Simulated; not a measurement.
The calculation's input:

```
crystal:
  lattice:
    - [2.5772324115, -4.6533476138, -0.0328720989]
    - [2.4801760994, 4.5998085347, 0.0655949568]
    - [0.0303047088, 0.050303355, 4.7755913819]
  atoms:
    - { symbol: Sc, position: [0.4939989559, 0.5204247329, 0.0115167898] }
    - { symbol: Al, position: [0.0251883272, 0.5293314914, 0.5065245934] }
    - { symbol: Al, position: [0.47792903, -0.0259149619, 0.5000392407] }
    - { symbol: As, position: [0.1722836369, 0.8516093778, -0.0015244325] }
    - { symbol: As, position: [0.8411488928, 0.1641700669, 0.0064304763] }
    - { symbol: As, position: [-0.0144929677, -0.0057731658, 0.5110980868] }
kpoints:
  mp_grid: { grid: [4, 4, 4] }
hamiltonian:
  xc: pbesol
scf:
  occupations: { method: fermi_dirac, width: 0.05 }
relax:
  f_tol: 0.01
  cell: {}
  max_steps: 120
output:
  write_density: true
  write_potential: true
  elf: true
  volumetric_format: npy
```

Launched as:

```sh
dft run input.yaml --threads 2 --pin off --max-ram 2211MiB --backend cpu --events-out ev --progress --plain --runs-dir out
```

Below, planes, directions and counts refer to the conventional cell (a = 4.92 Å, b = 4.96 Å, c = 5.19 Å, α = 93.23°, β = 93.63°, γ = 117.87°).

The fields are those of the run's last geometry, not of the input's.

Space group P1; a cell that goes back to a database of computed crystals (as listed there, or changed since), not necessarily the ambient phase; started from the CeAl2Cu3-65 prototype, which need not be the ambient phase; changed on purpose from its base cell (shaken).

Method: DFT, PBEsol, plane waves, PAW.

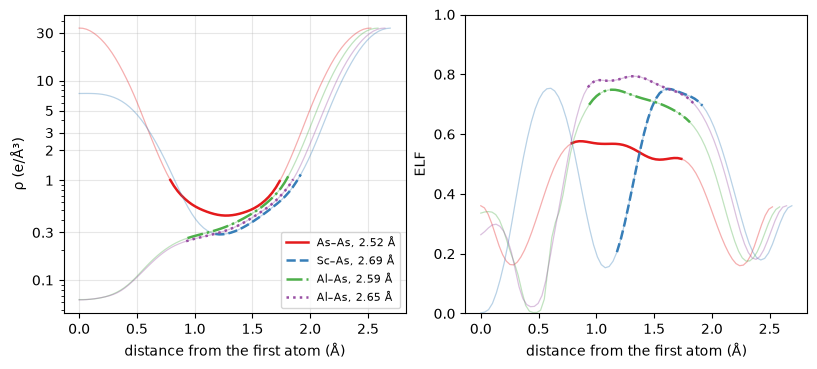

ScAl₂As₃. Valence electron density and ELF along straight lines between neighbouring atoms. Thin, pale parts lie inside the atomic spheres.

The density is the valence pseudo-density of a PAW calculation; it isn't the true density close to the nuclei.

### Compare the contacts.

As–As (2.52 Å): ρ is about 0.44 e/Å³ halfway; the ELF is about 0.55 at the midpoint.
Sc–As (2.69 Å): the density is about 0.31 e/Å³ at the midpoint; the ELF is about 0.50 at the midpoint.
Al–As (2.59 Å): ρ at the midpoint is about 0.35 e/Å³; the ELF peaks at about 0.75 between the atoms.
Al–As (2.65 Å): ρ is about 0.33 e/Å³ halfway; the ELF peaks at about 0.80 between the atoms.

Cost: the PBEsol relaxation behind this (6 atoms in its input) needed 7 min of wall time on 2 threads of AMD EPYC 7571, with a peak memory of 0.52 GiB. The host was shared, so the time is rough. The program was a development build.
